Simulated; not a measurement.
**CH₃InS···HF: density, localisation and related maps**

```tsv
atom	x (Å)	y (Å)	z (Å)
In	-0.4934	-0.6295	-0.2616
F	1.6326	-1.3555	1.0957
S	-0.6058	-2.8427	-0.1835
H	1.1247	-2.1355	0.8350
C	-0.4269	1.4720	-0.3612
H	-0.5744	1.8792	0.6388
H	-1.2076	1.8380	-1.0269
H	0.5507	1.7741	-0.7362
```

The product side of a reaction path; geometry: PBE0-D4/def2-TZVP; core potentials replace the inner electrons of In.

The calculation used an electronic-structure code, RKS PBE0-D4/def2-TZVPP.

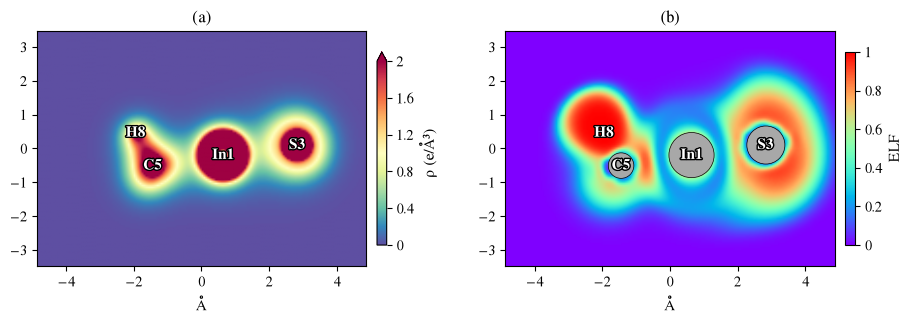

Figure 1. (a) electron density; (b) ELF on the plane of atoms In1, C5 and H8. Grey discs cover the atomic cores in the ELF map.

Question: Interpret the plot.

Answer: The plane passes through In, S, C and H nuclei.
C–In (2.10 Å): ρ is about 0.74 e/Å³ halfway; the ELF peaks at about 0.85 in the valence shell of C, 0.7 Å from its nucleus, and drops to about 0.20 between the two atoms.
In–S (2.22 Å): ρ is about 0.76 e/Å³ halfway; the ELF peaks at about 0.70 in the valence shell of S, 0.9 Å from its nucleus, and drops to about 0.25 between the two atoms.
C–H (1.09 Å): ρ is about 2 e/Å³ halfway; the ELF climbs to about 1 towards the hydrogen, as it does in any bond to H: an ordinary covalent bond to hydrogen.
The ELF also peaks beside S3, away from the bonds: lone-pair regions.

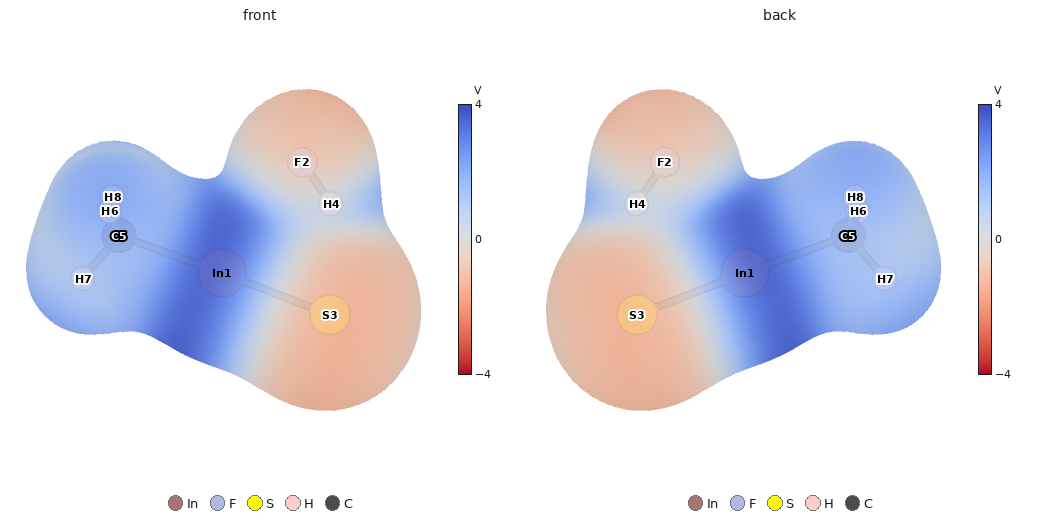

Figure 2. The molecular electrostatic potential painted on the density surface at 0.004 e/bohr³, seen from the front and from behind; the colour scale runs from red (negative) to blue (positive).

Question: Describe the electrostatic potential map.

Answer: The most negative region (about −1.3 V, or −30 kcal/mol for a unit charge) lies over S3, the most positive (about +3.5 V, or +81 kcal/mol for a unit charge) over In1.

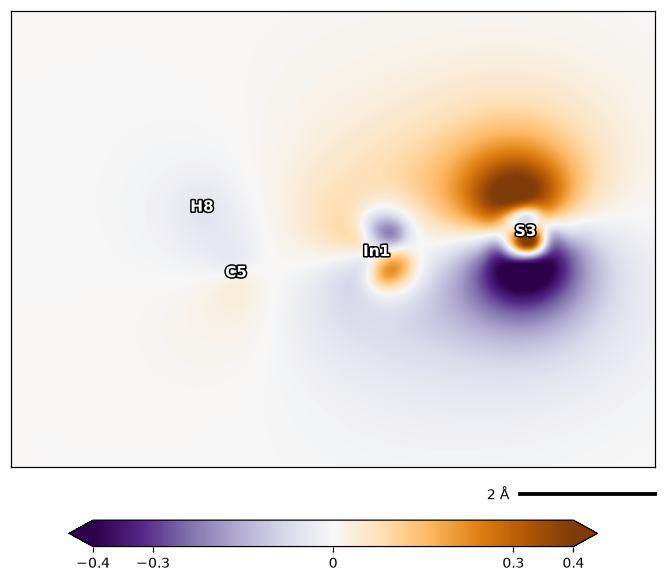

Figure 3. One frontier orbital on the plane of atoms In1, C5 and H8 (values in Å⁻³ᐟ²; the overall sign is arbitrary).

Question: Which orbital is it: HOMO or LUMO?

Answer: The HOMO, at −6.77 eV. By Hirshfeld shares it lies mainly on S3 (about 80 %) and In1 (about 20 %).

Run time: the PBE0-D4/def2-TZVPP run behind this (8 atoms in its input) took 2.3 s on 4 threads of Arm Neoverse V2. Command: `dft run in.yaml --threads 4 --pin off --events-out ev --progress --plain --max-ram 9574MiB`. The host was shared, so the time is rough. The program was a development build.
